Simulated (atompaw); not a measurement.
# Pseudopotential generation for Hf

- system: hafnium (Hf, Z = 72), core [Kr] 4d10, reference valence 4f14 5s2 5p6 5d2 6s1 6p0 (an ion of charge +1), valence charge 26.
- method: PAW (atompaw) potential, PBE, scalar-relativistic, made with atompaw 4.2.0.5

### Input
```
Hf 72
GGA-PBE scalarrelativistic loggrid 2001 logderivrange -7 5 301
6 6 5 4 0 0
6 0 1
6 1 0
5 2 2
0 0 0
c
c
c
c
v
v
c
c
c
v
v
c
c
v
v
3
2.65 2.30 2.20 2.10
n
n
y
0.3
n
y
-1.35
n
custom polynom vanderbiltortho besselshape
bessel
1.75
2.65
1.55
2.65
2.65
2.65
1.64
0.60
```

The lines that ask for output files, and the closing END, are left off the end of the input.

Command:
```bash
atompaw < Hf.input > Hf.log
```

### The program's output
```
 Completed calculations for Hf (AE)

 Exchange-correlation type: GGA, Perdew-Burke-Ernzerhof

 Radial integration grid is logarithmic
 r0 =   9.4764859E-05 h =   6.8230699E-03   n =      2001 rmax =   8.0000000E+01

 Scalar relativistic calculation

 AEatom converged in  52 iterations
   nz     =  72.00
   delta  =       6.218494331228E-15

 All Electron Orbital energies:
  n  l      occupancy      energy
  1  0      2.0000000E+00 -4.7991246E+03
  2  0      2.0000000E+00 -8.2115552E+02
  3  0      2.0000000E+00 -1.8749670E+02
  4  0      2.0000000E+00 -3.8181536E+01
  5  0      2.0000000E+00 -5.4347906E+00
  6  0      1.0000000E+00 -8.0667153E-01
  2  1      6.0000000E+00 -7.2102573E+02
  3  1      6.0000000E+00 -1.5758833E+02
  4  1      6.0000000E+00 -2.8371538E+01
  5  1      6.0000000E+00 -3.1247565E+00
  6  1      0.0000000E+00 -4.6737540E-01
  3  2      1.0000000E+01 -1.2221271E+02
  4  2      1.0000000E+01 -1.5699591E+01
  5  2      2.0000000E+00 -6.7667002E-01
  4  3      1.4000000E+01 -1.7466250E+00

 Total energy
   Total                    :   -30155.84790209005587

 ---
 Completed calculations for Hf (SC)

 Exchange-correlation type: GGA, Perdew-Burke-Ernzerhof

 Radial integration grid is logarithmic
 r0 =   9.4764859E-05 h =   6.8230699E-03   n =      2001 rmax =   8.0000000E+01

 Scalar relativistic calculation

 SCatom converged in   4 iterations
   nz     =  72.00
   delta  =       4.520960384935E-16

 Valence Electron Orbital energies:
  n  l      occupancy      energy
   5  0      2.0000000E+00 -5.4347906E+00
   6  0      1.0000000E+00 -8.0667153E-01
   5  1      6.0000000E+00 -3.1247565E+00
   6  1      0.0000000E+00 -4.6737540E-01
   5  2      2.0000000E+00 -6.7667002E-01
   4  3      1.4000000E+01 -1.7466250E+00

 Total energy
   Total                    :   -30155.84790206073012
   Valence                  :    -1151.55997961800676

 PAW parameters:
       lmax =            3
         rc =    2.6572195560737648
        irc =         1502
   rc_shape =    2.3024881329708089
    rc_vloc =    2.2101274777458118
    rc_core =    2.1070452476132338
   Vloc: truncated form - Vps(r)=A.sin(qr)/r for r<rc
   Projector type: polynomial pseudization + Vanderbilt ortho.
   Bessel compensation charge shape zeroed at   2.3025E+00

 Number of basis functions     8
 No.   n  nodes  l      Energy         Cp coeff         Occ
  1    5    4    0   -0.5434791E+01 -0.2081684E+00  0.2000000E+01
  2    6    5    0   -0.8066715E+00  0.5947380E+01  0.1000000E+01
  3    5    3    1   -0.3124757E+01 -0.1726542E+00  0.6000000E+01
  4    6    4    1   -0.4673754E+00  0.1946395E+02  0.0000000E+00
  5    5    2    2   -0.6766700E+00  0.1433360E+03  0.2000000E+01
  6  999    3    2    0.3000000E+00  0.3709783E+01  0.0000000E+00
  7    4    0    3   -0.1746625E+01 -0.8507281E+00  0.1400000E+02
  8  999    1    3   -0.1350000E+01 -0.1196656E+00  0.0000000E+00

 Eigenvalues of overlap operator (in the basis of projectors):
    1       -1.53235056E+00
    2        1.38319176E-01
    3        3.50752022E-01
    4        5.42251338E-01
    5        1.93284318E+01
    6        1.04426512E+02
    7        1.73377939E+02
    8        3.05395034E+02

The overlap operator has at least one negative eigenvalue!
It might be not positive definite...
Program is stopping.
This probably means that your projectors are too similar
or that your PAW basis is incomplete.
Advice: try to change your input parameters (f.i. : reference energies).
```

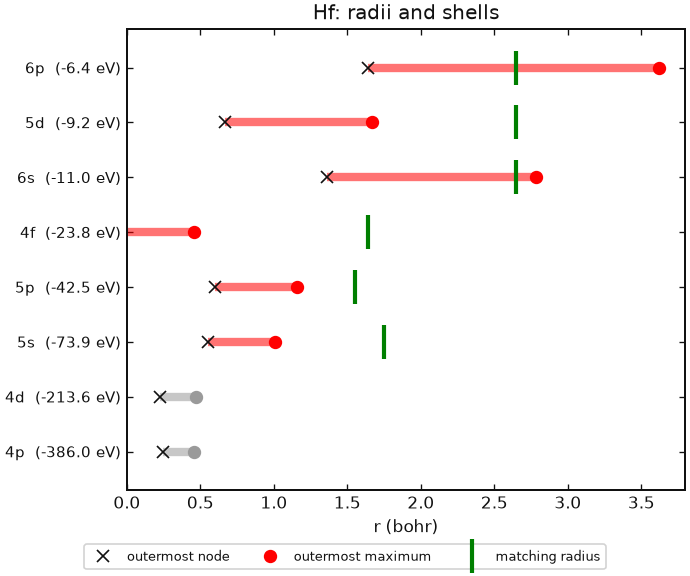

Fig. 1: Outer shells of the all-electron reference atom: each bar runs from the outermost node (or the nucleus) to the outermost maximum of u(r); the tick is the radius chosen for the pseudo-wave. Shells without a tick have no pseudo-wave of their own. Levels, nodes and maxima are from ld1.x, scalar-relativistic.

- Radii against the shells: 5s: 1.75 bohr, outside the maximum; 5p: 1.55 bohr, outside the maximum; 4f: 1.64 bohr, outside the maximum; 6s: 2.65 bohr, between node and maximum; 5d: 2.65 bohr, outside the maximum; 6p: 2.65 bohr, between node and maximum.

### Outcome

- outcome: ended with an error
- hardware: 1 CPU thread, shared host
- wall time: 35 s

### What went wrong

The generator stopped with the message “atompaw: The overlap operator has at least one negative eigenvalue!”. In words: the overlap operator built from these waves and projectors is not positive definite.
